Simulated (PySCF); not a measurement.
# Single-point calculation, with input and output: NH₃O

System: NH₃O (hydroxylamine), multiplicity 3.
Method: M06-2X/def2-TZVPP, UKS (PySCF 2.14.0).

The geometry is that of the parent species in another charge or spin state. The geometry comes from this level: GFN2-xTB.

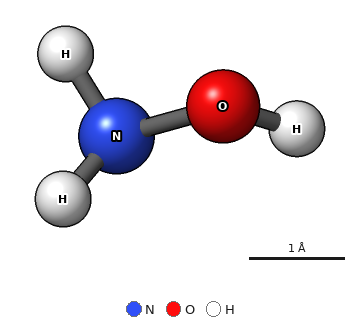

Fig. 1: The input geometry (ball-and-stick view, seen at a tilt). Bond lengths as drawn: H–N 1.02 Å, H–O 0.97 Å and N–O 1.43 Å.

Summary:

```json
{"quantity": "outcome", "value": "converged"}
{"quantity": "total energy", "value": "−131.469974 hartree"}
{"quantity": "basis functions", "value": "104"}
{"quantity": "⟨S²⟩", "value": "2.008"}
{"quantity": "dipole moment", "value": "3.34 D"}
{"quantity": "hardware", "value": "1 thread of Arm Neoverse V2, 24 GiB of memory available, shared host"}
{"quantity": "wall time", "value": "83 s"}
{"quantity": "peak memory", "value": "0.58 GiB"}
```

Input file (run.py):
```python
from pyscf import gto, dft

mol = gto.M(
    atom='start.xyz',
    max_memory=1860,
    basis='def2-tzvpp',
    spin=2,
    charge=0,
    verbose=3,
)

myscf = dft.UKS(mol, xc='m06-2x')
myscf.conv_tol = 1e-10
myscf.grids.level = 5
myscf.kernel()
if not myscf.converged:
    myscf = myscf.newton().run(myscf.mo_coeff, myscf.mo_occ)

etot = myscf.e_tot
print('E = %.10f Eh' % etot)
```

File start.xyz:
```
5
H3NO
N     -0.178910    -0.366440    -0.312920
O      0.371730     0.674250     0.501760
H     -0.161770    -1.206140     0.265260
H     -1.156690    -0.114310    -0.454620
H      1.125640     1.012630     0.000530
```

Command:
```bash
OMP_NUM_THREADS=1 python run.py
```

Output:
```
WARN: HOMO 0.0181550125357686 >= LUMO -0.294804210142019

WARN: HOMO -0.0640970864951029 >= LUMO -0.189977293456288

WARN: HOMO -0.0956332197749674 >= LUMO -0.170917386311139

WARN: HOMO -0.0937014881989597 >= LUMO -0.150231426149432

WARN: HOMO -0.0964045821594581 >= LUMO -0.149556182541559

WARN: HOMO -0.0952235248348217 >= LUMO -0.145046047856653

WARN: HOMO -0.0959875208518923 >= LUMO -0.144017273868123

WARN: HOMO -0.0957878470155649 >= LUMO -0.142737795866843

WARN: HOMO -0.0957646054684105 >= LUMO -0.142132408613961

WARN: HOMO -0.0957139418394206 >= LUMO -0.141616825315118

WARN: HOMO -0.0956883661502559 >= LUMO -0.141284316827175

WARN: HOMO -0.0956795303534363 >= LUMO -0.141198917544813

WARN: HOMO -0.0956673615535095 >= LUMO -0.141062130795177

WARN: HOMO -0.0956691823877946 >= LUMO -0.14106485223413

WARN: HOMO -0.0956595477287436 >= LUMO -0.140956356559848

WARN: HOMO -0.0956603450453599 >= LUMO -0.140982998988761

WARN: HOMO -0.0956576049447406 >= LUMO -0.140965123795084

WARN: HOMO -0.0956580888421357 >= LUMO -0.140965734376032

WARN: HOMO -0.0956580982083182 >= LUMO -0.140965725761006

converged SCF energy = -131.469974319595  <S^2> = 2.008464  2S+1 = 3.0056374
E = -131.4699743196 Eh
```
